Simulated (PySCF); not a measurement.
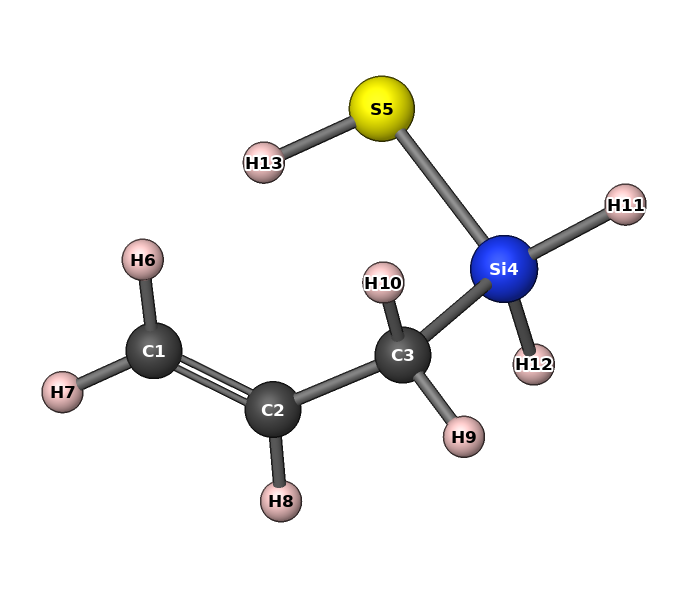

The questions are on isotropic NMR shieldings of the H atoms. Computed geometry: GFN2-xTB optimisation. No frequency run is at hand to confirm it as a minimum. Level of theory: GIAO PBE0/pcSseg-1 NMR shielding, non-relativistic, gas phase (PySCF 2.14.0).

List the isotropic NMR shieldings of the H atoms.

| atom | σ (ppm) |
| --- | --- |
| H6 | 26.46 |
| H7 | 26.32 |
| H8 | 25.75 |
| H9 | 29.59 |
| H10 | 30.10 |
| H11 | 26.95 |
| H12 | 27.05 |
| H13 | 31.06 |

The geometry is semi-empirical. Around Si such bond lengths and angles can be off by a tenth of an ångström or more and by several degrees, and values that hang on the shape move with them.

Time and hardware: the PBE0/pcSseg-1 NMR shielding run behind this (13 atoms in its input) took 32 s of wall time on one thread of Arm Neoverse N1, with a peak memory of 0.69 GiB. The host was shared with other jobs.
